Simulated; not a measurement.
## SnCl$_{3}$: geometry relaxation

SnCl$_{3}$, multiplicity 2, computed with PBE0/def2-SVP, UKS, core potentials def2-SVP.

Figures and captions count atoms from 1; the log counts them from 0 in places.

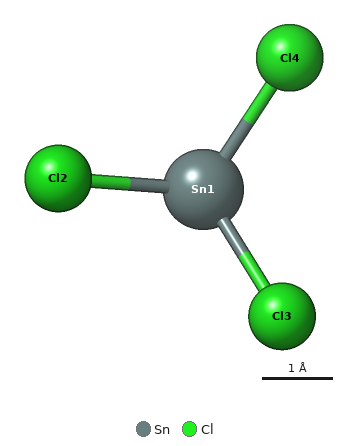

*The starting structure (ball-and-stick view, seen on its broad side; atoms are numbered from 1 in the order of the input). Sticks mark near contacts.*

Bond lengths as drawn: Cl–Sn 2.28 to 2.30 Å.

**Results in brief**

- outcome: converged
- total energy: −1594.130127 hartree
- basis functions: 80
- largest force: 0.004 eV/Å
- ⟨S²⟩: 0.754
- SCF solution under orbital rotations: stable
- dipole moment: 2.14 D
- hardware: 1 thread of Arm Neoverse N1, 24 GiB of memory available, shared host
- wall time: 40 s
- peak memory: 0.26 GiB

**The input**
```yaml
crystal:
  periodic: [false, false, false]
  atoms:
    - {symbol: Sn, position_ang: [0.251900, -0.201000, -0.189900]}
    - {symbol: Cl, position_ang: [1.931200, -1.529700, 0.595300]}
    - {symbol: Cl, position_ang: [-1.175400, -1.411300, -1.519500]}
    - {symbol: Cl, position_ang: [1.105000, 1.525900, -1.439200]}
basis:
  gaussian:
    orbitals: def2-SVP
magnetization:
  spin_polarized: true
  initial_magnetization: 1
hamiltonian:
  xc: {name: PBE0}
relax: {}
```

Launch command:
```bash
dft run in.yaml --threads 1 --pin off --max-ram 3480MiB --events-out events.jsonl --progress --plain --runs-dir runs
```

**The program's output**
```
The last accepted step is kept in runs//last_step.txt (removed where the run ends without a failure and the disk answers)
Functional definition: PBE0
  name "PBE0"
  parameter a = 0.25
  parameter kappa = 0.804
  parameter beta = 0.06672455060314922
  exchange = (1 - a)*pbe_x(kappa = kappa, mu = beta*pi^2/3) + a*exact_x
  correlation = pbe_c(beta = beta)
875 factors; integrals over basis functions are off by at most 2.5e-4 eV
mean field evaluation 1: about -43377.2040 eV, gradient 1.4e1 eV
mean field evaluation 2: about -43376.4456 eV, gradient 1.8e1 eV
mean field evaluation 4: about -43378.3527 eV, gradient 3.5e-1 eV
mean field evaluation 8: about -43378.3600 eV, gradient 1.5e-2 eV
mean field -43378.36002193 eV, -1594.1253278973 hartree, gradient 4.3e-5 eV, S^2 0.753154; 0 other end points of the search recorded, 0 dependent functions left out
the calculation of the forces begins
reference -43378.36004603 eV, -1594.1253287829 hartree; 37, 36 occupied and 43, 44 virtual orbitals, 875 factors
relax step   1: F+E_penalty+E_count = -43378.36002193 eV  Δ(F+E_penalty+E_count) = +0.000e0 eV  max|allowed force component| = 1.007e0 eV/Å  Δτ_max = 0.0000 Å  (24 SCF iters, accepted)
these checks for a lower state are left out or cut short: starts, cluster_reference, orbital_swaps, neighbouring_geometries, increment
875 factors; integrals over basis functions are off by at most 2.7e-4 eV
mean field evaluation 16: about -43378.4824 eV, gradient 1.5e-1 eV
mean field -43378.48712460 eV, -1594.1299988345 hartree, gradient 2.3e-5 eV, S^2 0.754398; 0 other end points of the search recorded, 0 dependent functions left out
the calculation of the forces begins
reference -43378.48714875 eV, -1594.1299997219 hartree; 37, 36 occupied and 43, 44 virtual orbitals, 875 factors
relax step   2: F+E_penalty+E_count = -43378.48712460 eV  Δ(F+E_penalty+E_count) = -1.271e-1 eV  max|allowed force component| = 1.662e-1 eV/Å  Δτ_max = 0.0813 Å  (29 SCF iters, accepted)
these checks for a lower state are left out or cut short: starts, cluster_reference, orbital_swaps, neighbouring_geometries, increment
875 factors; integrals over basis functions are off by at most 2.6e-4 eV
mean field -43378.49059138 eV, -1594.1301262362 hartree, gradient 1.6e-5 eV, S^2 0.754177; 0 other end points of the search recorded, 0 dependent functions left out
the calculation of the forces begins
reference -43378.49061552 eV, -1594.1301271235 hartree; 37, 36 occupied and 43, 44 virtual orbitals, 875 factors
relax step   3: F+E_penalty+E_count = -43378.49059138 eV  Δ(F+E_penalty+E_count) = -3.467e-3 eV  max|allowed force component| = 3.686e-3 eV/Å  Δτ_max = 0.0118 Å  (30 SCF iters, accepted)
875 factors; integrals over basis functions are off by at most 2.6e-4 eV
mean field evaluation 32: about -43375.7556 eV, gradient 2.2e1 eV
```

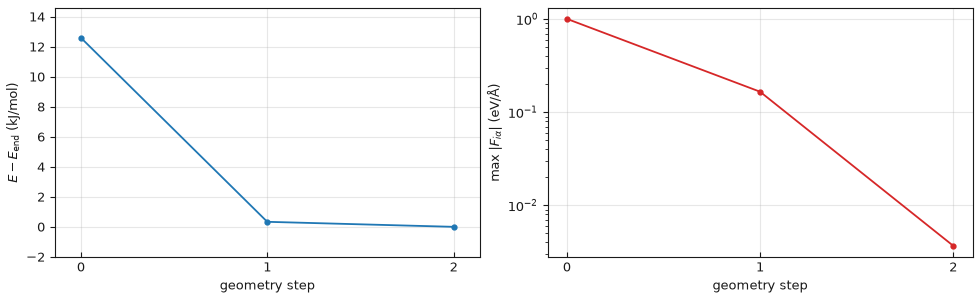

*Progress of the relaxation, step by step (the first geometry is step 0 here and step 1 in the log).*

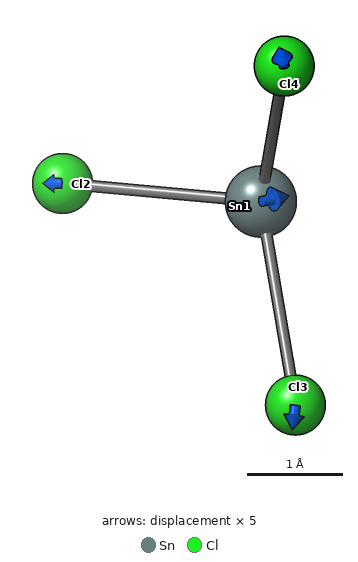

*The starting structure with the displacements as blue arrows, magnified 5 times (ball-and-stick view, seen at a tilt). The two geometries are laid on each other by the best rigid fit.*

Sn1 moves most after the best rigid fit: 0.073 Å. By element the largest moves are Sn 0.073 Å, Cl 0.055 Å. Among the contacts that change: Sn1–Cl2 2.281 → 2.363 Å, Sn1–Cl3 2.296 → 2.363 Å. Among the angles that change: Cl2–Sn1–Cl4 110.6° → 107.9°, Cl2–Sn1–Cl3 110.5° → 107.9°. Over 2 geometry steps the energy falls by 12.6 kJ/mol. Largest force component: 1 eV/Å at the start, 0.0037 eV/Å at the end. (Atoms are counted from 1 in the order of the input.)

```
mean field -43378.49059138 eV, -1594.1301262362 hartree, gradient 1.6e-5 eV, S^2 0.754177; 1 other end points of the search recorded, 0 dependent functions left out
the calculation of the forces begins
reference -43378.49061552 eV, -1594.1301271235 hartree; 37, 36 occupied and 43, 44 virtual orbitals, 875 factors
Total energy: -43378.49061552 eV, -1594.1301271235 hartree
Atom 0 at     0.204417    -0.166014    -0.146100 Å, force    -0.003276     0.002482     0.000136 eV/Å
Atom 1 at     1.966294    -1.555582     0.593987 Å, force    -0.000977     0.000971    -0.003305 eV/Å
Atom 2 at    -1.200270    -1.454730    -1.542210 Å, force     0.003572     0.000232     0.001602 eV/Å
Atom 3 at     1.142259     1.560226    -1.458977 Å, force     0.000681    -0.003686     0.001567 eV/Å
Dipole moment:    -0.227279     0.167084     0.345995 e Å
```

**Trajectory as extended XYZ (Å, eV, eV/Å), 3 frames, from step=1 to step=3**
```
4
Properties=species:S:1:pos:R:3:forces:R:3 step=1 energy=-43378.36002
Sn    0.2519   -0.2010   -0.1899   -0.8875   0.6660   0.9173
Cl    1.9312   -1.5297    0.5953    1.0069  -0.7910   0.3454
Cl   -1.1754   -1.4113   -1.5195   -0.5811  -0.6070  -0.6506
Cl    1.1050    1.5259   -1.4392    0.4616   0.7320  -0.6120
4
Properties=species:S:1:pos:R:3:forces:R:3 step=2 energy=-43378.48712
Sn    0.2014   -0.1637   -0.1383    0.0966  -0.0707  -0.1662
Cl    1.9743   -1.5622    0.5995   -0.1265   0.1001  -0.0478
Cl   -1.2062   -1.4572   -1.5489    0.0963   0.0904   0.1097
Cl    1.1432    1.5670   -1.4656   -0.0664  -0.1198   0.1042
4
Properties=species:S:1:pos:R:3:forces:R:3 step=3 energy=-43378.49059
Sn    0.2044   -0.1660   -0.1461   -0.0033   0.0025   0.0001
Cl    1.9663   -1.5556    0.5940   -0.0010   0.0010  -0.0033
Cl   -1.2003   -1.4547   -1.5422    0.0036   0.0002   0.0016
Cl    1.1423    1.5602   -1.4590    0.0007  -0.0037   0.0016
```
